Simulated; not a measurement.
**How Ca(100) screens a field**

Aim: image plane and induced charge of Ca(100).

Calculated with an electronic-structure code; plane-wave DFT, PBE, built-in PAW.

### Step 1. Set-up

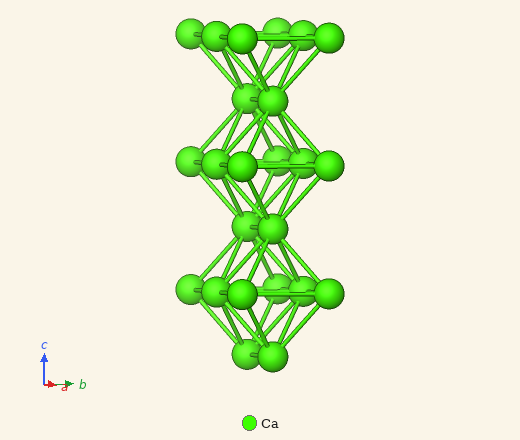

Start, viewed from the side, with the c axis up; calcium green. 2×1×1 cells are drawn. Some periodic images of atoms are drawn too.

The cell holds 6 atoms: 6 Ca. Cell: a = 3.946 Å, b = 3.946 Å, c = 31.950 Å, α = 90.0°, β = 90.0°, γ = 90.0°. Vacuum lies along c.

### Step 2. Atoms held, field 0

A sawtooth potential applies the field, turning back in the middle of the vacuum. With the dipole correction the typed value is the field outside the slab. The induced dipole is small, so the SCF threshold is tight.

File input.yaml:

```yaml
crystal:
  lattice:
    - [3.945655839, 0.0, 0.0]
    - [0.0, 3.945655839, 0.0]
    - [0.0, 0.0, 31.95]
  atoms:
    - { symbol: Ca, position: [0.5, 0.5, 0.2816901408] }
    - { symbol: Ca, position: [0.0, 0.0, 0.3690140845] }
    - { symbol: Ca, position: [0.5, 0.5, 0.4563380282] }
    - { symbol: Ca, position: [0.0, 0.0, 0.5436619718] }
    - { symbol: Ca, position: [0.5, 0.5, 0.6309859155] }
    - { symbol: Ca, position: [0.0, 0.0, 0.7183098592] }
kpoints:
  mp_grid: { grid: [14, 14, 1] }
hamiltonian:
  xc: pbe
scf:
  occupations: { method: fermi_dirac, width: 0.1 }
  convergence: { dr2_threshold: 1.0e-10 }
efield:
  axis: 3
  dipole_correction: true
  ramp_position: 0.97
  ramp_width: 0.06
  amplitude: 0
output:
  forces: true
  write_potential: true
  write_density: true
  volumetric_format: npy
```

Started as:

```bash
dft run input.yaml --threads 2 --pin off --max-ram 3072MiB --backend cpu --events-out ev --progress --plain --runs-dir out
```

Numbers of over 12 decimals in the logs are rounded to 6 here.

The program printed:

```text
Engine: dft, aarch64-unknown-linux-gnu
Pseudopotentials: kind: paw
Pseudopotential: Ca, paw, valence charge 10, recommended cutoff 420 eV (normal), Ca.paw
Functional definition: PBE
  parameter kappa = 0.804
  parameter beta = 0.066725
  exchange = pbe_x(kappa = kappa, mu = beta*pi^2/3)
  correlation = pbe_c(beta = beta)
Crystal: 6 atoms, lattice volume = 497.404 Å³
Basis set: ecut = 420 eV, 9763 PW (Γ), exchange–correlation on 54×54×432 points (8 copies of the dense FFT grid, shifted against one another)
Bands: 36, of which v1, the nominal top of the filled ones, is band 30 counted from 1 (29 counted from 0)
Symmetry: 8 space group operations
k-points: 36 of 196
Non-local potential: Ca, projectors of the file, l = 0: 3, l = 1: 2, l = 2: 2
PAW form: soft (Blöchl's): semilocal exchange-correlation on the pseudo side does not see the compensation charge
PAW one-centre angular grid: Ca, 110 points (default); XC on 64 Gauss nodes
Initial density: superposition of atomic densities (neutral atoms: chi_scale 0, normalization atom), corrected by the library's trained network
Initial wavefunctions: pseudopotential atomic-orbital guess
Functional: x = pbe(κ = 0.804, μ = 0.219515), c = pbe(β = 0.066725)
SCF iter   1: F=—  HF=-10900.421458 eV  |F-HF|=—  |Δ(HF+E_count)|=         —  Δρ=2.33e-3  dr2=1.61e0  ethr=1.77e-3  p=0.000 e·Å  D=3.44e-14 V/Å  ΔV_dip=-0.00 eV  dr2_dipole=1.01e-7  V_vac-E_F(+/−)=2.56/2.56 eV  ⟨swp⟩=13.7  Hψ=16971  notcnv=0
efield: sawtooth ramp at fractional position 0.9700 (set: `efield.ramp_position`, or a place that a band, a saddle search or an elastic batch's reference lends), width 0.0600; the density the first Hamiltonian is built on has a dipole p = 0.000 e·Å; the dipole correction subtracts the counter field D = 3.44e-14 V/Å, which shifts the + side's vacuum level by -0.00 eV against the − side's; the planar-averaged density in the ramp window peaks in size at 2.3e-5 e/Å³
automatic band count: the SCF goes on with 42 bands, as 36 were too few: the levels above may hold too much charge
preconditioner: auto → LDOS  [metal: Δε(μ)=0.016 eV  Ē_g=2.309 eV  σ=0.100 eV  W_gap=0.04  n_scr=62 (ndim 8)  ℏωp=5.8 eV  f_vac=0.421  D(μ)=7.78/eV (n_scr^D=36)  β→1.0]
SCF iter   2: F=—  HF=-10900.378471 eV  |F-HF|=—  |Δ(HF+E_count)|=   4.30e-2  Δρ=8.63e-4  dr2=9.73e-3  ethr=1.77e-3  p=-0.000 e·Å  D=-6.66e-5 V/Å  ΔV_dip=0.00 eV  dr2_dipole=6.96e-6  V_vac-E_F(+/−)=2.80/2.80 eV  ⟨swp⟩=2.1  Hψ=1905  notcnv=0
SCF iter   3: F=—  HF=-10900.379417 eV  |F-HF|=—  |Δ(HF+E_count)|=   9.46e-4  Δρ=7.49e-4  dr2=1.04e-2  ethr=1.62e-5  p=0.000 e·Å  D=5.72e-5 V/Å  ΔV_dip=-0.00 eV  dr2_dipole=4.38e-6  V_vac-E_F(+/−)=2.76/2.76 eV  ⟨swp⟩=2.0  Hψ=2661  notcnv=0
SCF iter   4: F=—  HF=-10900.378218 eV  |F-HF|=—  |Δ(HF+E_count)|=   1.20e-3  Δρ=1.45e-4  dr2=2.53e-4  ethr=1.62e-5  p=0.000 e·Å  D=1.71e-5 V/Å  ΔV_dip=-0.00 eV  dr2_dipole=1.74e-6  V_vac-E_F(+/−)=2.78/2.78 eV  ⟨swp⟩=2.0  Hψ=1780  notcnv=0
SCF iter   5: F=—  HF=-10900.378211 eV  |F-HF|=—  |Δ(HF+E_count)|=   6.50e-6  Δρ=2.60e-5  dr2=4.25e-6  ethr=4.21e-7  p=0.000 e·Å  D=1.49e-5 V/Å  ΔV_dip=-0.00 eV  dr2_dipole=2.36e-8  V_vac-E_F(+/−)=2.78/2.78 eV  ⟨swp⟩=2.0  Hψ=2406  notcnv=0
SCF iter   6: F=—  HF=-10900.378623 eV  |F-HF|=—  |Δ(HF+E_count)|=   4.11e-4  Δρ=8.21e-6  dr2=1.14e-6  ethr=7.08e-9  p=0.000 e·Å  D=5.20e-6 V/Å  ΔV_dip=-0.00 eV  dr2_dipole=2.00e-8  V_vac-E_F(+/−)=2.78/2.78 eV  ⟨swp⟩=2.7  Hψ=2884  notcnv=0
SCF iter   7: F=—  HF=-10900.378623 eV  |F-HF|=—  |Δ(HF+E_count)|=   5.31e-9  Δρ=3.55e-6  dr2=2.02e-7  ethr=1.90e-9  p=0.000 e·Å  D=3.26e-6 V/Å  ΔV_dip=-0.00 eV  dr2_dipole=4.72e-14  V_vac-E_F(+/−)=2.78/2.78 eV  ⟨swp⟩=2.0  Hψ=2390  notcnv=0
SCF iter   8: F=—  HF=-10900.378623 eV  |F-HF|=—  |Δ(HF+E_count)|=   7.20e-9  Δρ=1.03e-6  dr2=2.09e-8  ethr=3.37e-10  p=0.000 e·Å  D=5.57e-7 V/Å  ΔV_dip=-0.00 eV  dr2_dipole=2.68e-10  V_vac-E_F(+/−)=2.78/2.78 eV  ⟨swp⟩=2.1  Hψ=2126  notcnv=0
SCF iter   9: F=—  HF=-10900.378623 eV  |F-HF|=—  |Δ(HF+E_count)|=  3.18e-10  Δρ=2.54e-7  dr2=1.74e-9  ethr=3.49e-11  p=0.000 e·Å  D=3.33e-7 V/Å  ΔV_dip=-0.00 eV  dr2_dipole=5.47e-11  V_vac-E_F(+/−)=2.78/2.78 eV  ⟨swp⟩=2.5  Hψ=2430  notcnv=0
SCF iter  10: F=-10900.378623 eV  HF=-10900.378623 eV  |F-HF|=7.82e-11  |Δ(HF+E_count)|=  2.22e-10  Δρ=6.59e-8  dr2=6.66e-11  ethr=1.00e-12  p=0.000 e·Å  D=8.34e-8 V/Å  ΔV_dip=-0.00 eV  dr2_dipole=4.95e-12  V_vac-E_F(+/−)=2.78/2.78 eV  ⟨swp⟩=12.2  Hψ=9153  notcnv=0
SCF 1 converged in 10 iterations: F = -10900.378623 eV  dr2 = 6.66e-11
  greatest PAW one-centre occupation: 0.996 electrons in one spin orbital (limit 2), on the Ca atom at site 5 (counted from 0), in its partial waves of l = 0
WARN: The output density's exchange-correlation potential varies sharply where the density is thin. Do not read a vacuum level from v_tot or v_xc, or from such a field of the output density. On a cell that repeats whose density bears no net charge and no dipole along the vacuum's axis use v_es (v_loc + v_h of the components); under efield.dipole_correction with no amplitude use v_es + v_field, which holds any externa [...]
SCF converged after 10 iterations
Free energy (F): -10900.378623 eV
Harris-Foulkes:  -10900.378623 eV  (|F-HF|=7.82e-11)
Internal energy: -10900.131989 eV  (E = F + TS)
E sigma→0 (E₀):  -10900.255306 eV
Entropy (-TS):   -0.246634 eV (-41.106 meV/atom)
Fermi energy:    1.252391 eV
Dipole field:    D = 0.000002 V/Å  (p = 0.000005 e·Å, saw-weighted, corrected)
Work function:   Φ+ = 2.7821 eV   Φ− = 2.7822 eV
Levels:          The Fermi level and band energies are counted from a zero that moves with the ramp; work functions are not
--- Per-component energies (eV) ---
  E_band       = -1283.979238
  E_kinetic    = 1649.313807
  E_local      = -30973.198347  (includes V_loc(G=0)·N_el)
  E_nonlocal   = 381.680139
  E_hartree    = 14529.119515
  E_xc         = -813.191425
  E_vxc        = -1013.387407  (∫ρ·V_xc dr)
  E_paw        = -5149.264991  (= ΣΔE_a)
  E_vpaw       = -386.627161  (= ΣTr[D̂ρ^β])
  E_aug_tail   = -0.000036  (compensation charges beyond the density's cutoff)
  E_efield     = 0.000000  (sawtooth field / dipole correction)
  E_vefield    = 0.000000  (∫n·V_field dr)
  E_ewald      = 9475.409350
  E_smearing   = -0.246634  (= −TS)
  E_closure    = -0.000000  (closes the sum)
  Σ components = -10900.378623   (vs F -10900.378623, Δ=0.00e0)
--- Forces (eV/Å), atoms counted from 1 ---
  atom   1  Ca     0.00000000     0.00000000     0.12701298
  atom   2  Ca     0.00000000     0.00000000    -0.08038332
  atom   3  Ca    -0.00000000     0.00000000     0.00112454
  atom   4  Ca     0.00000000     0.00000000    -0.00112463
  atom   5  Ca    -0.00000000     0.00000000     0.08038357
  atom   6  Ca    -0.00000000     0.00000000    -0.12701386
  max |Σ_I F_I| component: 7.16e-7 eV/Å
--- Band table (eV; the first three rows and the last of 36) ---
  k-point 0: bands = [... 26 lower, -1.7533, -1.0448, -0.2490, 0.4643, 1.6943, 1.7577, 1.8678, 1.9697, ... 8 higher]
  k-point 1: bands = [... 26 lower, -1.7003, -0.9940, -0.2006, 0.5108, 1.7142, 1.7794, 1.8696, 1.9686, ... 8 higher]
  k-point 2: bands = [... 26 lower, -1.5435, -0.8446, -0.0589, 0.6460, 1.7661, 1.7928, 1.9004, 1.9393, ... 8 higher]
  k-point 35: bands = [... 26 lower, 1.1427, 1.1427, 1.3932, 1.3932, 1.8105, 1.8105, 1.8110, 1.8110, ... 8 higher]
```

The job ended after 49 s (2 threads of Arm Neoverse V2, shared host; peak memory 0.91 GiB).

In the SCF lines HF is the Harris–Foulkes energy and dr2 the Hartree energy of the density residual, in eV; the loop may stop once dr2 is under the threshold and the program's other checks hold. Hψ counts applications of the Hamiltonian.

Numbers from this step:

```yaml
energy_at_zero_smearing: -10900.2553 eV
work_function_upper_face: 2.782 eV
dipole_along_the_normal: 5.45e-6 e·Å
```

Running mean over 2.79 Å of the planar mean; the ramp of the sawtooth is left out. Electron's electrostatic potential energy less the Fermi level against z:

| z (Å) | electron's electrostatic potential energy less the Fermi level (eV) |
| --- | --- |
| 5.0 | 2.74 |
| 7.5 | -0.0918 |
| 10.0 | -2.88 |
| 12.5 | -2.79 |
| 15.0 | -2.80 |
| 17.5 | -2.80 |
| 20.0 | -2.77 |
| 22.5 | -2.98 |
| 25.0 | 1.57 |
| 27.5 | 2.77 |

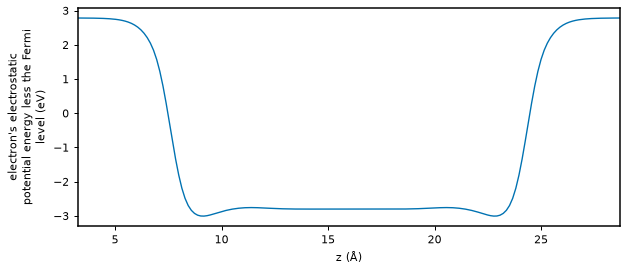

Electron's electrostatic potential energy less the Fermi level against z.

Force by atom:

| atom | x (eV/Å) | y (eV/Å) | z (eV/Å) | size |
| --- | --- | --- | --- | --- |
| Ca1 | 0.000 | 0.000 | 0.127 | 0.127 |
| Ca2 | 0.000 | 0.000 | -0.080 | 0.080 |
| Ca3 | 0.000 | 0.000 | 0.001 | 0.001 |
| Ca4 | 0.000 | 0.000 | -0.001 | 0.001 |
| Ca5 | 0.000 | 0.000 | 0.080 | 0.080 |
| Ca6 | 0.000 | 0.000 | -0.127 | 0.127 |

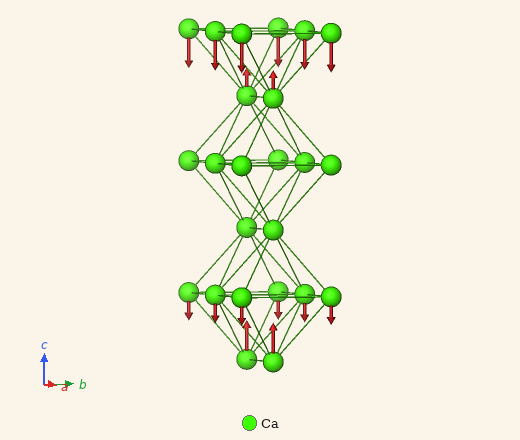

Force as arrows, the longest 0.127 eV/Å. 2×1×1 cells are drawn. Some periodic images of atoms are drawn too.

The work function of the upper face is 2.78 eV.

### Step 3. Single point, field 0.03 V/Å

input.yaml, as its differences from that of step 2:

```diff
@@ -24,3 +24,3 @@
   ramp_width: 0.06
-  amplitude: 0
+  amplitude: 0.03
 output:
```

The program printed:

```text
[...]
Crystal: 6 atoms, lattice volume = 497.404 Å³
Basis set: ecut = 420 eV, 9763 PW (Γ), exchange–correlation on 54×54×432 points (8 copies of the dense FFT grid, shifted against one another)
Bands: 36, of which v1, the nominal top of the filled ones, is band 30 counted from 1 (29 counted from 0)
Symmetry: 8 space group operations
k-points: 36 of 196
[...]
k-point 0: bands = [... 26 lower, -1.7535, -1.0449, -0.2491, 0.4642, 1.6918, 1.7599, 1.8676, 1.9695, ... 8 higher]
  k-point 1: bands = [... 26 lower, -1.7004, -0.9942, -0.2007, 0.5106, 1.7118, 1.7813, 1.8695, 1.9684, ... 8 higher]
  k-point 2: bands = [... 26 lower, -1.5436, -0.8447, -0.0590, 0.6458, 1.7637, 1.7944, 1.9006, 1.9391, ... 8 higher]
  k-point 35: bands = [... 26 lower, 1.1423, 1.1427, 1.3930, 1.3931, 1.8102, 1.8102, 1.8109, 1.8109, ... 8 higher]
[key lines of the parts left out:]
SCF converged after 14 iterations
Free energy (F): -10900.379355 eV
Fermi energy:    1.252233 eV
Dipole field:    D = 0.017771 V/Å  (p = 0.048849 e·Å, saw-weighted, corrected)
```

The job ended after 56 s (2 threads; peak memory 0.89 GiB; 1.9 min of CPU time).

The dipole is 0.0488 e·Å.

### Step 4. Atoms held, field -0.03 V/Å

input.yaml, as its differences from that of step 3:

```diff
@@ -24,3 +24,3 @@
   ramp_width: 0.06
-  amplitude: 0.03
+  amplitude: -0.03
 output:
```

The program printed:

```text
[...]
Crystal: 6 atoms, lattice volume = 497.404 Å³
Basis set: ecut = 420 eV, 9763 PW (Γ), exchange–correlation on 54×54×432 points (8 copies of the dense FFT grid, shifted against one another)
Bands: 36, of which v1, the nominal top of the filled ones, is band 30 counted from 1 (29 counted from 0)
Symmetry: 8 space group operations
k-points: 36 of 196
[...]
k-point 0: bands = [... 26 lower, -1.7535, -1.0449, -0.2491, 0.4642, 1.6918, 1.7599, 1.8676, 1.9695, ... 8 higher]
  k-point 1: bands = [... 26 lower, -1.7004, -0.9942, -0.2007, 0.5106, 1.7118, 1.7813, 1.8695, 1.9684, ... 8 higher]
  k-point 2: bands = [... 26 lower, -1.5436, -0.8447, -0.0590, 0.6458, 1.7637, 1.7944, 1.9006, 1.9391, ... 8 higher]
  k-point 35: bands = [... 26 lower, 1.1423, 1.1427, 1.3930, 1.3931, 1.8102, 1.8102, 1.8109, 1.8109, ... 8 higher]
[key lines of the parts left out:]
SCF converged after 14 iterations
Free energy (F): -10900.379355 eV
Fermi energy:    1.252233 eV
Dipole field:    D = -0.017770 V/Å  (p = -0.048847 e·Å, saw-weighted, corrected)
```

The job ended after 56 s (2 threads; peak memory 0.89 GiB; 1.9 min of CPU time).

The dipole is -0.0488 e·Å.

### Step 5. Single point, field 0.1 V/Å

input.yaml, as its differences from that of step 4:

```diff
@@ -24,3 +24,3 @@
   ramp_width: 0.06
-  amplitude: -0.03
+  amplitude: 0.1
 output:
```

The program printed:

```text
[...]
Crystal: 6 atoms, lattice volume = 497.404 Å³
Basis set: ecut = 420 eV, 9763 PW (Γ), exchange–correlation on 54×54×432 points (8 copies of the dense FFT grid, shifted against one another)
Bands: 36, of which v1, the nominal top of the filled ones, is band 30 counted from 1 (29 counted from 0)
Symmetry: 8 space group operations
k-points: 36 of 196
[...]
k-point 0: bands = [... 26 lower, -1.7550, -1.0464, -0.2507, 0.4626, 1.6714, 1.7761, 1.8661, 1.9680, ... 8 higher]
  k-point 1: bands = [... 26 lower, -1.7019, -0.9956, -0.2022, 0.5090, 1.6931, 1.7958, 1.8681, 1.9668, ... 8 higher]
  k-point 2: bands = [... 26 lower, -1.5451, -0.8462, -0.0605, 0.6442, 1.7466, 1.8035, 1.9030, 1.9376, ... 8 higher]
  k-point 35: bands = [... 26 lower, 1.1404, 1.1415, 1.3913, 1.3918, 1.8082, 1.8082, 1.8098, 1.8098, ... 8 higher]
[key lines of the parts left out:]
SCF converged after 14 iterations
Free energy (F): -10900.386765 eV
Fermi energy:    1.250655 eV
Dipole field:    D = 0.059250 V/Å  (p = 0.162868 e·Å, saw-weighted, corrected)
```

Wall time 56 s (2 threads); peak memory 0.89 GiB.

The dipole is 0.163 e·Å.

### Step 6. Atoms held, field -0.1 V/Å

input.yaml, as its differences from that of step 5:

```diff
@@ -24,3 +24,3 @@
   ramp_width: 0.06
-  amplitude: 0.1
+  amplitude: -0.1
 output:
```

The program printed:

```text
[...]
Crystal: 6 atoms, lattice volume = 497.404 Å³
Basis set: ecut = 420 eV, 9763 PW (Γ), exchange–correlation on 54×54×432 points (8 copies of the dense FFT grid, shifted against one another)
Bands: 36, of which v1, the nominal top of the filled ones, is band 30 counted from 1 (29 counted from 0)
Symmetry: 8 space group operations
k-points: 36 of 196
[...]
k-point 0: bands = [... 26 lower, -1.7550, -1.0464, -0.2507, 0.4626, 1.6714, 1.7761, 1.8661, 1.9680, ... 8 higher]
  k-point 1: bands = [... 26 lower, -1.7019, -0.9956, -0.2022, 0.5090, 1.6931, 1.7958, 1.8681, 1.9668, ... 8 higher]
  k-point 2: bands = [... 26 lower, -1.5451, -0.8462, -0.0605, 0.6442, 1.7466, 1.8035, 1.9030, 1.9376, ... 8 higher]
  k-point 35: bands = [... 26 lower, 1.1404, 1.1415, 1.3913, 1.3918, 1.8082, 1.8082, 1.8098, 1.8098, ... 8 higher]
[key lines of the parts left out:]
SCF converged after 15 iterations
Free energy (F): -10900.386765 eV
Fermi energy:    1.250657 eV
Dipole field:    D = -0.059248 V/Å  (p = -0.162864 e·Å, saw-weighted, corrected)
```

Run time: 61 s. Hardware: 2 threads; peak memory 0.89 GiB; 2 min of CPU time.

The dipole is -0.163 e·Å.

### Step 7. Single point, field 0.15 V/Å

input.yaml, as its differences from that of step 6:

```diff
@@ -24,3 +24,3 @@
   ramp_width: 0.06
-  amplitude: -0.1
+  amplitude: 0.15
 output:
@@ -30 +30,2 @@
   volumetric_format: npy
+  elf: true
```

The program printed:

```text
[...]
Crystal: 6 atoms, lattice volume = 497.404 Å³
Basis set: ecut = 420 eV, 9763 PW (Γ), exchange–correlation on 54×54×432 points (8 copies of the dense FFT grid, shifted against one another)
Bands: 36, of which v1, the nominal top of the filled ones, is band 30 counted from 1 (29 counted from 0)
Symmetry: 8 space group operations
k-points: 36 of 196
[...]
k-point 0: bands = [... 26 lower, -1.7571, -1.0485, -0.2528, 0.4604, 1.6508, 1.7911, 1.8639, 1.9658, ... 8 higher]
  k-point 1: bands = [... 26 lower, -1.7040, -0.9977, -0.2044, 0.5068, 1.6736, 1.8093, 1.8662, 1.9646, ... 8 higher]
  k-point 2: bands = [... 26 lower, -1.5472, -0.8483, -0.0626, 0.6420, 1.7299, 1.8090, 1.9061, 1.9356, ... 8 higher]
  k-point 35: bands = [... 26 lower, 1.1380, 1.1396, 1.3890, 1.3897, 1.8057, 1.8057, 1.8079, 1.8079, ... 8 higher]
[key lines of the parts left out:]
SCF converged after 14 iterations
Free energy (F): -10900.396945 eV
Fermi energy:    1.248462 eV
Dipole field:    D = 0.088902 V/Å  (p = 0.244375 e·Å, saw-weighted, corrected)
```

The job ended after 61 s (2 threads; peak memory 0.89 GiB; 2 min of CPU time).

Running mean over 2.79 Å of the planar mean, with the applied field; the ramp of the sawtooth is left out. Table of electron's electrostatic potential energy less the Fermi level by z:

| z (Å) | electron's electrostatic potential energy less the Fermi level (eV) |
| --- | --- |
| 4 | 2.41 |
| 6 | 2.44 |
| 8 | -1.83 |
| 10 | -2.88 |
| 12 | -2.77 |
| 14 | -2.81 |
| 16 | -2.80 |
| 18 | -2.80 |
| 20 | -2.77 |
| 22 | -2.88 |
| 24 | -1.69 |
| 26 | 2.68 |
| 28 | 3.17 |

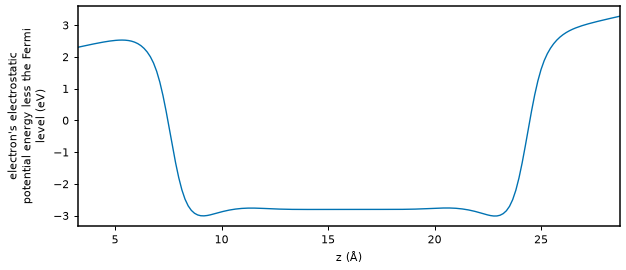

Electron's electrostatic potential energy less the Fermi level against z.

The dipole is 0.244 e·Å.

[end of part 1 of 2]

[Logs are printed without paths, hosts, clocks, repeated set-up lines and the standing remarks that a program may print on its own settings, such as how far it seeks lower states.]

[Hosts, paths, dates, database ids (printed as entryN), source tags and the programs' standing remarks are cut or masked in the printed files.]

[Maps of the electrostatic potential energy from the program leave out the sawtooth potential of an applied field or a dipole correction, so their vacuum need not be flat; planar profiles and work functions include it.]
